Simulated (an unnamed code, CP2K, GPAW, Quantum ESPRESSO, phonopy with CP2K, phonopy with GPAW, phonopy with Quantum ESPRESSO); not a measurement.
## PbS2 (P-6m2): modes at Γ in several programs

Is this structure of PbS2 (P-6m2) stable at the zone centre, and do the programs agree?

Program: the unnamed code. Level of theory: DFT LDA, scalar-relativistic, plane waves, PAW (first level). Results are calculated unless marked as measured.

## (1) The structure

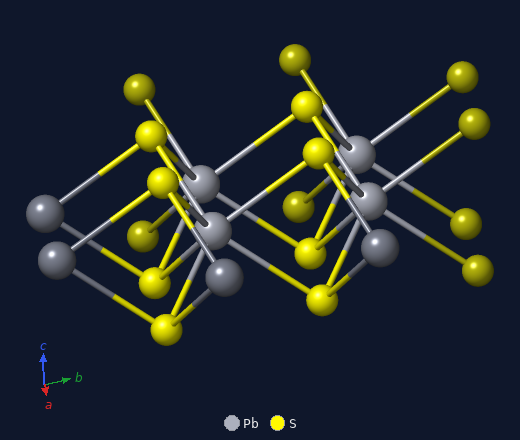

The cell as given, slightly off an axis (lead light grey, sulfur yellow). 2×2×1 cells are drawn. Some periodic images of atoms are drawn too.

The cell holds 3 atoms: 1 Pb and 2 S. Its edges and angles: a = 3.820 Å, b = 3.820 Å, c = 20.000 Å, α = 90.0°, β = 90.0°, γ = 120.0°. Vacuum lies along c.

Structure file:

```cif
data_structure
_symmetry_space_group_name_H-M 'P 1'
_symmetry_Int_Tables_number 1
_cell_length_a 3.8200
_cell_length_b 3.8200
_cell_length_c 20.0000
_cell_angle_alpha 90.000
_cell_angle_beta 90.000
_cell_angle_gamma 120.000
_cell_volume 252.75
loop_
_atom_site_label
_atom_site_type_symbol
_atom_site_fract_x
_atom_site_fract_y
_atom_site_fract_z
_atom_site_occupancy
Pb1 Pb 0.33333 0.66667 0.50000 1
S2 S 0.66667 0.33333 0.57750 1
S3 S 0.66667 0.33333 0.42250 1
```

## (2) A probe with smearing

A cheap run with smearing and empty bands tells whether the crystal has a gap, which sets the smearing width and the k meshes later on.

Contents of input.yaml:

```yaml
crystal:
  lattice:
    - [3.82, 0.0, 0.0]
    - [-1.91, 3.30822, 0.0]
    - [0.0, 0.0, 20.0]
  atoms:
    - { symbol: Pb, position: [0.333333, 0.666667, 0.5] }
    - { symbol: S, position: [0.666667, 0.333333, 0.5775] }
    - { symbol: S, position: [0.666667, 0.333333, 0.4225] }
  periodic: [true, true, false]
kpoints:
  mp_grid: { grid: [6, 6, 1] }
hamiltonian:
  xc: lda
scf:
  occupations: { method: gaussian, width: 0.1 }
output:
  forces: true
  stress: true
  eigenvalues: true
```

Run with:

```console
> dft run input.yaml --threads 2 --pin off --max-ram 5120MiB --backend cpu --events-out ev --progress --plain --runs-dir out
```

Numbers of over 12 decimals in the logs are rounded to 6 here.

What it wrote:

```text
Warning: crystal.periodic: the lattice vector that does not repeat stood 0.000° off the slab's normal, 20.000 Å along it as the deck builds it. The run solves the slab on a vector along the normal, 30.000 Å long, with every atom where it was (on the deck's vector they left 16.90 Å outside them, and the widest stretch free of ions among them is 1.55 Å). A fractional position that the run reports is one of the run's ce [...]
Warning: the atoms were moved onto the symmetric positions of the space group found under crystal.symmetry.tolerance 1.0e-5 (fractional; no operation is sought that the atoms, as they stand in a round, miss by more than twice it, and no atom is moved by as much as it), and the run uses the moved positions. Before a round's move an operation carried an atom to 5.09e-6 Å from where it should land, the largest such dist [...]
[...]
E_core_change = 0.228681  (= ΣΔE_core)
  E_smearing   = -0.019509  (= −TS)
  E_closure    = -0.000000  (closes the sum)
  Σ components = -13340.330108   (vs F -13340.330108, Δ=0.00e0)
--- Forces (eV/Å), atoms counted from 1 ---
  atom   1  Pb     0.00000000     0.00000000     0.00000000
  atom   2  S      0.00000000     0.00000000     0.90383611
  atom   3  S      0.00000000     0.00000000    -0.90383611
  max |Σ_I F_I| component: 1.11e-16 eV/Å
--- 2D stress c σ (N/m, compression-positive) ---
       -1.910837       0.000000       0.000000
        0.000000      -1.910837       0.000000
        0.000000       0.000000       0.000000
  P = ½ c Tr σ = -1.9108 N/m
--- Band table (eV; the first three rows and the last of 7) ---
  k-point 0: bands = [... 9 lower, -7.7619, -7.5293, -6.9418, -6.9323, -6.9323, -2.8695, -2.0095, -2.0095]
  k-point 1: bands = [... 9 lower, -8.1731, -8.0946, -7.2188, -7.0216, -5.9849, -2.8302, -1.8838, -1.5002]
  k-point 2: bands = [... 9 lower, -9.5151, -8.8404, -7.1878, -6.8470, -6.2471, -3.2350, -1.6200, -0.9792]
  k-point 6: bands = [... 9 lower, -9.8845, -9.6005, -8.3757, -6.5214, -5.6581, -3.2182, -0.1223, 0.1824]
[key lines of the parts left out:]
SCF converged after 7 iterations
Free energy (F): -13340.330108 eV
Fermi energy:    -6.544219 eV
```

Elapsed: 2.6 s, on 2 threads of Arm Neoverse V1, shared host; peak memory 0.43 GiB; 5 s of CPU time.

Numbers from this step:

```yaml
gap_on_the_k_mesh: 0 eV
area_per_atom: 4.212 Å²
```

No gap opens on this mesh, so smearing is kept.

## (3) Rough relaxation

The start is far from rest, so a first relaxation with loose thresholds takes it most of the way.

Changes to input.yaml since step 2:

```diff
@@ -20 +20,6 @@
   eigenvalues: true
+relax:
+  adjacent_minimum: "off"
+  f_tol: 0.05
+  max_steps: 80
+  cell: { stress_2d_tol: 0.02 }
```

What it wrote:

```text
[...]
Crystal: 3 atoms, lattice volume = 379.122 Å³
Basis set: ecut = 420 eV, 7445 PW (Γ)
Bands: 17, of which v1, the nominal top of the filled ones, is band 13 counted from 1 (12 counted from 0)
Symmetry: 12 space group operations
[...]
k-points: 7 of 36 (time reversal used)
[...]
SCF iter   1: F=—  HF=-13340.333955 eV  |F-HF|=—  |Δ(HF+E_count)|=         —  Δρ=2.61e-3  dr2=2.18e-2  ethr=1.77e-3  ⟨swp⟩=12.4  Hψ=1139  notcnv=0
[...]
SCF iter   8: F=-13340.330108 eV  HF=-13340.330108 eV  |F-HF|=1.07e-8  |Δ(HF+E_count)|=   1.92e-7  Δρ=4.19e-7  dr2=7.05e-10  ethr=5.49e-11  ⟨swp⟩=3.0  Hψ=448  notcnv=0
SCF 1 converged in 8 iterations: F = -13340.330108 eV  dr2 = 7.05e-10
[...]
0.000000       0.014684       0.000000
        0.000000       0.000000       0.000000
  P = ½ c Tr σ = 0.0147 N/m
--- Band table (eV; the first three rows and the last of 7) ---
  k-point 0: bands = [... 9 lower, -7.1892, -7.1892, -6.6079, -6.6079, -6.2085, -2.2361, -1.2802, -1.2802]
  k-point 1: bands = [... 9 lower, -8.1618, -7.6309, -7.4882, -6.7313, -5.4132, -2.4497, -1.2173, -0.9137]
  k-point 2: bands = [... 9 lower, -9.6058, -8.3513, -7.1984, -6.9568, -6.0016, -3.2562, -1.3096, -0.7887]
  k-point 6: bands = [... 9 lower, -9.9792, -9.5634, -8.4787, -6.7698, -5.7750, -3.7218, 0.0581, 0.0945]
--- Relaxed structure (5 steps of the walk, 5 accepted, 1 SCFs on fresh bases) ---
  F+E_penalty+E_count = -13340.50511858 eV   max|allowed force component| = 1.771e-3 eV/Å   (the final SCF, on the basis selected at the relaxed cell)
  cell:  # Å, volume = 348.4437 Å³
    - [3.662186, 0, 0.0]
    - [-1.831093, 3.171546, 0.0]
    - [0.0, 0.0, 30.0]
  atoms:
    - { symbol: Pb, position: [0.333333, 0.666667, 0.333333] }
    - { symbol: S, position: [0.666667, 0.333333, 0.388700] }
    - { symbol: S, position: [0.666667, 0.333333, 0.277967] }
[key lines of the parts left out:]
SCF converged after 7 iterations
Free energy (F): -13340.505119 eV
Fermi energy:    -6.589663 eV
```

Wall time 18 s (2 threads); peak memory 0.47 GiB.

Relaxation path:

| step | energy less that of the first step (eV) | largest force component (eV/Å) | volume (Å³) |
| --- | --- | --- | --- |
| 1 | 0.0000 | 0.9038 | 379.12 |
| 2 | -0.0397 | 0.8568 | 366.84 |
| 3 | -0.1520 | 0.2436 | 359.96 |
| 4 | -0.1744 | 0.1041 | 349.11 |
| 5 | -0.1755 | 0.0018 | 348.44 |
| 6* | -0.1750 | 0.0018 | 348.44 |

Relaxation steps marked * repeat the geometry before them on a plane-wave basis chosen anew for their cell, so energy and pressure can jump there.

Forces are held to the 12 operations that the run works with; a distortion that breaks them can't arise in this run.

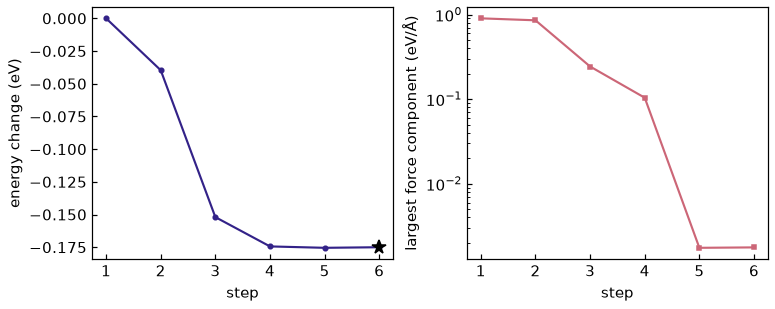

Energy and largest force along the relaxation. Stars mark steps on a basis chosen anew.

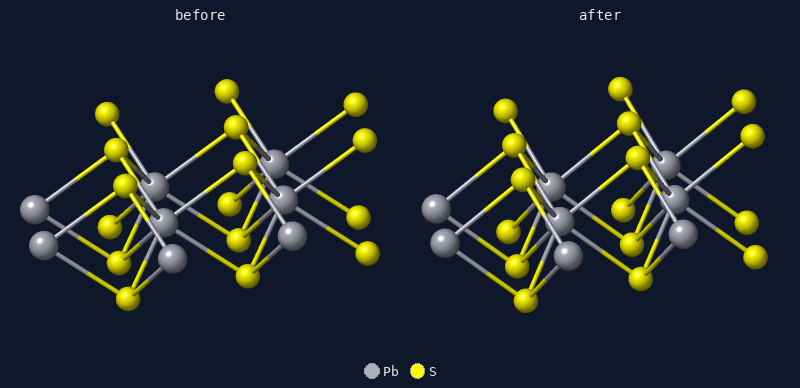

Before and after, at one scale.

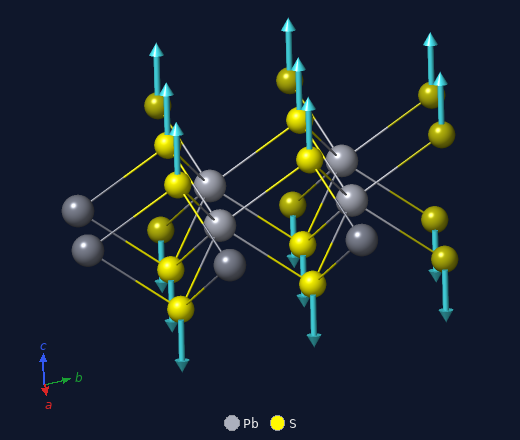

Displacements in the relaxation, exaggerated, measured against the changing cell; the longest in the cell stands for 0.11 Å. 2×2×1 cells are drawn. Some periodic images of atoms are drawn too.

```csv
cell as run,before,after,change
a (Å),3.820,3.662,-4.1 %
b (Å),3.820,3.662,-4.1 %
```

The atoms that moved most (Å, along periodic axes as changes of fractional coordinates times the final cell, across vacuum about the mean position):

```
atom     dx     dy      dz  length
  S2  0.000  0.000   0.111   0.111
  S3  0.000  0.000  -0.111   0.111
```

The relaxed structure:

```
Pb S
1.0
     3.66219    0.00000    0.00000
    -1.83109    3.17155    0.00000
     0.00000    0.00000   30.00000
Pb S
1 2
Direct
  0.33333 0.66667 0.33333
  0.66667 0.33333 0.38870
  0.66667 0.33333 0.27797
```

Worked out from the results:

```
gap on the k-mesh : 0.05247 eV
area per atom     : 3.872 Å²
```

## (4) Relaxation

Harmonic phonons need atoms free of forces, and the cell at zero pressure is wanted, so the reference level first brings cell and atoms to rest.

Contents of input.yaml:

```yaml
crystal:
  lattice:
    - [3.6621855599, 0.0, 0.0]
    - [-1.83109278, 3.1715457282, 0.0]
    - [0.0, 0.0, 30.0]
  atoms:
    - { symbol: Pb, position: [0.3333333333, 0.6666666667, 0.3333333333] }
    - { symbol: S, position: [0.6666666667, 0.3333333333, 0.3886995671] }
    - { symbol: S, position: [0.6666666667, 0.3333333333, 0.2779670996] }
  periodic: [true, true, false]
kpoints:
  mp_grid: { grid: [9, 9, 1] }
hamiltonian:
  xc: lda
scf:
  occupations: { method: gaussian, width: 0.01 }
output:
  forces: true
  stress: true
  eigenvalues: true
relax:
  adjacent_minimum: "off"
  f_tol: 0.005
  max_steps: 80
  cell: { stress_2d_tol: 0.02 }
```

What it wrote:

```text
[...]
Crystal: 3 atoms, lattice volume = 348.444 Å³
Basis set: ecut = 420 eV, 6749 PW (Γ)
Bands: 17, of which v1, the nominal top of the filled ones, is band 13 counted from 1 (12 counted from 0)
Symmetry: 12 space group operations
[...]
k-points: 12 of 81 (time reversal used)
[...]
SCF iter   1: F=—  HF=-13340.516945 eV  |F-HF|=—  |Δ(HF+E_count)|=         —  Δρ=2.37e-3  dr2=1.39e-2  ethr=1.77e-3  ⟨swp⟩=16.8  Hψ=2271  notcnv=0
[...]
SCF iter   7: F=-13340.515365 eV  HF=-13340.515365 eV  |F-HF|=6.18e-9  |Δ(HF+E_count)|=   2.44e-7  Δρ=1.26e-6  dr2=2.90e-9  ethr=3.85e-10  ⟨swp⟩=9.8  Hψ=1287  notcnv=0
SCF 1 converged in 7 iterations: F = -13340.515365 eV  dr2 = 2.90e-9
[...]
relax step   1: F+E_penalty+E_count = -13340.51536487 eV  Δ(F+E_penalty+E_count) = +0.000e0 eV  max|allowed force component| = 7.886e-2 eV/Å  Δτ_max = 0.0000 Å  P = +0.045 N/m  Ω = 348.444 Å³  fix = [c, alpha, beta]  reactions: c +0.000 N/m  (7 SCF iters, dr2 threshold 1.00e-7 eV, accepted)
[...]
relax step   2: F+E_penalty+E_count = -13340.50931985 eV  Δ(F+E_penalty+E_count) = +6.045e-3 eV  max|allowed force component| = 2.856e-1 eV/Å  Δτ_max = 0.0298 Å  P = -0.042 N/m  Ω = 350.733 Å³  energy of the carried Pulay correction = -3.943e-5 eV  fix = [c, alpha, beta]  (6 SCF iters, dr2 threshold 3.00e-7 eV, rejected (line search))
[...]
relax step   4: F+E_penalty+E_count = -13340.51592963 eV  Δ(F+E_penalty+E_count) = -9.483e-6 eV  max|allowed force component| = 1.417e-3 eV/Å  Δτ_max = 0.0000 Å  P = +0.012 N/m  Ω = 349.024 Å³  fix = [c, alpha, beta]  reactions: c +0.000 N/m  stress off target by 1.24e-2 N/m on what of the cell is left free  SCF on the basis re-selected at this cell (its energy is not comparable with the rows above)  (6 SCF iters)
basis re-selected at this cell: Δ(F+E_penalty+E_count) = -9.483e-6 eV, ΔP = +0.000 N/m vs the last step (what re-selecting the basis moved, of the pressure what is left beyond the Pulay correction that the steps carried, after the strain that the cell walked since its last selection, with what the two solves' SCF thresholds leave and, on support functions, any second-order correction that the steps lacked; it is no m [...]
SCF converged after 6 iterations
Free energy (F): -13340.515930 eV
[...]
Internal energy: -13340.515930 eV  (E = F + TS)
E sigma→0 (E₀):  -13340.515930 eV
Fermi energy:    -6.539959 eV
[...]
--- Forces (eV/Å), atoms counted from 1 ---
  atom   1  Pb    -0.00000000     0.00000000     0.00000000
  atom   2  S      0.00000000    -0.00000000    -0.00141722
  atom   3  S      0.00000000    -0.00000000     0.00141722
  max |Σ_I F_I| component: 9.71e-17 eV/Å
--- 2D stress c σ (N/m, compression-positive) ---
        0.012426      -0.000000       0.000000
       -0.000000       0.012426       0.000000
        0.000000       0.000000       0.000000
  P = ½ c Tr σ = 0.0124 N/m
--- Band table (eV; the first three rows and the last of 12) ---
  k-point 0: bands = [... 9 lower, -7.2032, -7.2032, -6.6095, -6.6095, -6.2182, -2.2467, -1.3041, -1.3041]
  k-point 1: bands = [... 9 lower, -8.0239, -7.4203, -7.1508, -6.6676, -5.6016, -2.0030, -1.6658, -1.0981]
  k-point 2: bands = [... 9 lower, -8.5872, -7.9017, -7.4786, -6.8074, -5.4610, -2.7951, -0.9949, -0.8015]
  k-point 11: bands = [... 9 lower, -9.9798, -9.5622, -8.4701, -6.7467, -5.7504, -3.6932, 0.0764, 0.1372]
--- Relaxed structure (3 steps of the walk, 2 accepted, 1 SCFs on fresh bases) ---
[...]
cell:  # Å, volume = 349.0241 Å³
    - [3.665234, 2.8891446090791875e-11, 0]
    - [-1.832617, 3.174186, 0]
    - [0, 0, 30.0]
  atoms:
    - { symbol: Pb, position: [0.333333, 0.666667, 0.333333] }
    - { symbol: S, position: [0.666667, 0.333333, 0.388480] }
    - { symbol: S, position: [0.666667, 0.333333, 0.278187] }
```

The job ended after 20 s (2 threads; peak memory 0.47 GiB; 39 s of CPU time).

Relaxation path:

| step | energy less that of the first step (eV) | largest force component (eV/Å) | volume (Å³) |
| --- | --- | --- | --- |
| 1 | 0.0000 | 0.0789 | 348.44 |
| 2 | 0.0060 | 0.2856 | 350.73 |
| 3 | -0.0006 | 0.0014 | 349.02 |
| 4* | -0.0006 | 0.0014 | 349.02 |

Relaxation steps marked * repeat the geometry before them on a plane-wave basis chosen anew for their cell, so energy and pressure can jump there. Relaxation step 2 was tried and not accepted.

The run keeps the 12 symmetry operations that it works with, so distortions that break them were not tested.

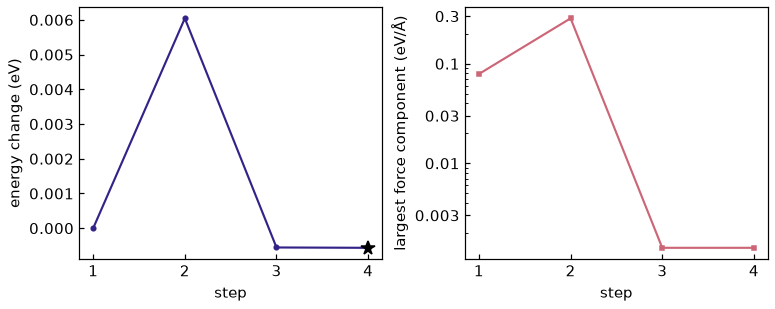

Energy and largest force along the relaxation. Stars mark steps on a basis chosen anew.

```csv
cell as run,before,after,change
a (Å),3.662,3.665,+0.1 %
b (Å),3.662,3.665,+0.1 %
```

The relaxed structure:

```xyz
3
Lattice="3.6652 0.0000 0.0000 -1.8326 3.1742 0.0000 0.0000 0.0000 30.0000" Properties=species:S:1:pos:R:3
Pb    0.0000    2.1161   10.0000
S     1.8326    1.0581   11.6544
S     1.8326    1.0581    8.3456
```

Numbers from this step:

```yaml
gap_on_the_k_mesh: 0.1398 eV
area_per_atom: 3.878 Å²
```

## (5) Tight relaxation

Linear response wants forces and stress near zero, so the relaxation is tightened.

Contents of input.yaml:

```yaml
crystal:
  lattice:
    - [3.6652344829, 0.0, 0.0]
    - [-1.8326172415, 3.174186173, 0.0]
    - [0.0, 0.0, 30.0]
  atoms:
    - { symbol: Pb, position: [0.3333333333, 0.6666666667, 0.3333333333] }
    - { symbol: S, position: [0.6666666667, 0.3333333333, 0.3884798437] }
    - { symbol: S, position: [0.6666666667, 0.3333333333, 0.2781868229] }
  periodic: [true, true, false]
kpoints:
  mp_grid: { grid: [9, 9, 1] }
hamiltonian:
  xc: lda
scf:
  occupations: { method: gaussian, width: 0.01 }
output:
  forces: true
  stress: true
  eigenvalues: true
  write_density: true
  write_potential: true
  elf: true
  volumetric_format: npy
relax:
  adjacent_minimum: "off"
  f_tol: 0.001
  max_steps: 60
  cell: { stress_2d_tol: 0.002 }
```

What it wrote:

```text
[...]
Crystal: 3 atoms, lattice volume = 349.024 Å³
Basis set: ecut = 420 eV, 6785 PW (Γ)
Bands: 17, of which v1, the nominal top of the filled ones, is band 13 counted from 1 (12 counted from 0)
Symmetry: 12 space group operations
[...]
k-points: 12 of 81 (time reversal used)
[...]
SCF iter   1: F=—  HF=-13340.517424 eV  |F-HF|=—  |Δ(HF+E_count)|=         —  Δρ=2.38e-3  dr2=1.39e-2  ethr=1.77e-3  ⟨swp⟩=16.7  Hψ=2283  notcnv=0
[...]
SCF iter   7: F=-13340.515930 eV  HF=-13340.515930 eV  |F-HF|=9.63e-9  |Δ(HF+E_count)|=   5.23e-7  Δρ=2.01e-6  dr2=1.08e-8  ethr=3.85e-10  ⟨swp⟩=18.8  Hψ=2409  notcnv=0
SCF 1 converged in 7 iterations: F = -13340.515930 eV  dr2 = 1.08e-8
[...]
relax step   1: F+E_penalty+E_count = -13340.51592962 eV  Δ(F+E_penalty+E_count) = +0.000e0 eV  max|allowed force component| = 1.414e-3 eV/Å  Δτ_max = 0.0000 Å  P = +0.012 N/m  Ω = 349.024 Å³  fix = [c, alpha, beta]  reactions: c +0.000 N/m  (7 SCF iters, dr2 threshold 1.00e-7 eV, accepted)
[...]
relax step   2: F+E_penalty+E_count = -13340.51592335 eV  Δ(F+E_penalty+E_count) = +6.276e-6 eV  max|allowed force component| = 7.805e-3 eV/Å  Δτ_max = 0.0008 Å  P = -0.002 N/m  Ω = 349.168 Å³  energy of the carried Pulay correction = -2.494e-6 eV  fix = [c, alpha, beta]  (6 SCF iters, dr2 threshold 2.20e-10 eV, rejected (line search))
[...]
relax step   5: F+E_penalty+E_count = -13340.51593071 eV  Δ(F+E_penalty+E_count) = -1.097e-6 eV  max|allowed force component| = 1.969e-4 eV/Å  Δτ_max = 0.0000 Å  P = +0.001 N/m  Ω = 349.107 Å³  fix = [c, alpha, beta]  reactions: c +0.000 N/m  stress off target by 1.45e-3 N/m on what of the cell is left free  SCF on the basis re-selected at this cell (its energy is not comparable with the rows above)  (7 SCF iters)
[...]
WARN: The output density's exchange-correlation potential varies sharply where the density is thin. Do not read a vacuum level from v_tot or v_xc, or from such a field of the output density. On a cell that repeats whose density bears no net charge and no dipole along the vacuum's axis use v_es (v_loc + v_h of the components); under efield.dipole_correction with no amplitude use v_es + v_field, which holds any externa [...]
SCF converged after 7 iterations
Free energy (F): -13340.515931 eV
[...]
Internal energy: -13340.515931 eV  (E = F + TS)
E sigma→0 (E₀):  -13340.515931 eV
Fermi energy:    -6.540685 eV
[...]
--- Forces (eV/Å), atoms counted from 1 ---
  atom   1  Pb    -0.00000000     0.00000000     0.00000000
  atom   2  S      0.00000000    -0.00000000     0.00019689
  atom   3  S      0.00000000    -0.00000000    -0.00019689
  max |Σ_I F_I| component: 1.39e-17 eV/Å
--- 2D stress c σ (N/m, compression-positive) ---
        0.001449      -0.000000       0.000000
        0.000000       0.001449       0.000000
        0.000000       0.000000       0.000000
  P = ½ c Tr σ = 0.0014 N/m
--- Band table (eV; the first three rows and the last of 12) ---
  k-point 0: bands = [... 9 lower, -7.2047, -7.2047, -6.6106, -6.6106, -6.2200, -2.2487, -1.3064, -1.3064]
  k-point 1: bands = [... 9 lower, -8.0230, -7.4218, -7.1515, -6.6687, -5.6033, -2.0047, -1.6680, -1.1002]
  k-point 2: bands = [... 9 lower, -8.5874, -7.9030, -7.4779, -6.8084, -5.4624, -2.7959, -0.9968, -0.8032]
  k-point 11: bands = [... 9 lower, -9.9796, -9.5623, -8.4699, -6.7464, -5.7506, -3.6924, 0.0756, 0.1372]
--- Relaxed structure (4 steps of the walk, 3 accepted, 1 SCFs on fresh bases) ---
[...]
cell:  # Å, volume = 349.1072 Å³
    - [3.665671, 2.8870901435182408e-11, 0]
    - [-1.832836, 3.174564, 0]
    - [0, 0, 30.0]
  atoms:
    - { symbol: Pb, position: [0.333333, 0.666667, 0.333333] }
    - { symbol: S, position: [0.666667, 0.333333, 0.388474] }
    - { symbol: S, position: [0.666667, 0.333333, 0.278193] }
```

It took 24 s on 2 threads; peak memory 0.47 GiB; 47 s of CPU time.

Little changed from the start: no atom moved by 0.005 Å and no cell edge by 0.1 %.

Worked out from the results:

- gap on the k-mesh: 0.1406 eV
- area per atom: 3.879 Å²

(Continued in part 2 of 3.)

[Host names and launcher messages were left out of these logs when they were recorded.]

[Logs are printed without paths, hosts, clocks, repeated set-up lines and the standing remarks that a program may print on its own settings, such as how far it seeks lower states.]

[Hosts, paths, dates, database ids (printed as entryN), source tags and the programs' standing remarks are cut or masked in the printed files.]

[This study's Quantum ESPRESSO runs used version 7.5.]
